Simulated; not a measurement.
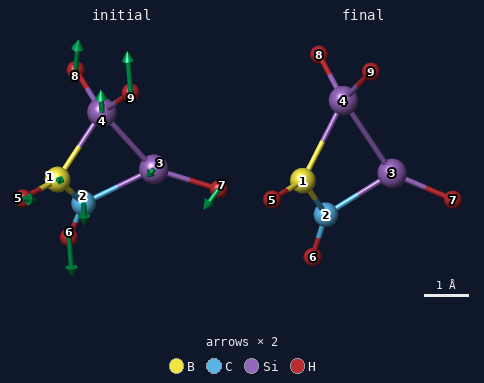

The structure of CH5BSi2 before (left) and after (right) a relaxation, at one scale. The green arrows give the displacements, magnified 2 times.

A ball-and-stick model, seen at a tilt.



Theory: RKS PBE-D4/def2-SVP. (force threshold 0.03 eV/Å; at most 250 steps)

Question: Describe what moved and what it gained.

Answer: The largest moves after the best rigid fit, 0.50 Å, are those of H6 and H9. By element the largest moves are H 0.50 Å, Si 0.29 Å, C 0.28 Å, B 0.10 Å. Among the contacts that change: C2–Si4 2.318 → 2.871 Å, Si3–Si4 2.025 → 2.302 Å, B1–Si4 1.849 → 2.046 Å, C2–H6 0.904 → 1.101 Å. Bond angles that change, for instance: C2–B1–Si4 90.2° → 106.9°, B1–Si4–Si3 80.9° → 65.3°, C2–Si3–Si4 74.7° → 88.4°. After 7 accepted moves (10 points after the start) the energy has fallen by 79.8 kcal/mol. The largest force component goes from 10 to 0.013 eV/Å. The line search rejected the trial steps at points 4, 7, 9 of the run, counted from 0.

The run behind this (9 atoms in its input) needed 38 s (wall time) on 2 threads of AMD EPYC 7571. The command was `dft run in.yaml --threads 2 --pin off --events-out ev --progress --plain --max-ram 4352MiB`. The host was shared, and the program was a development build.
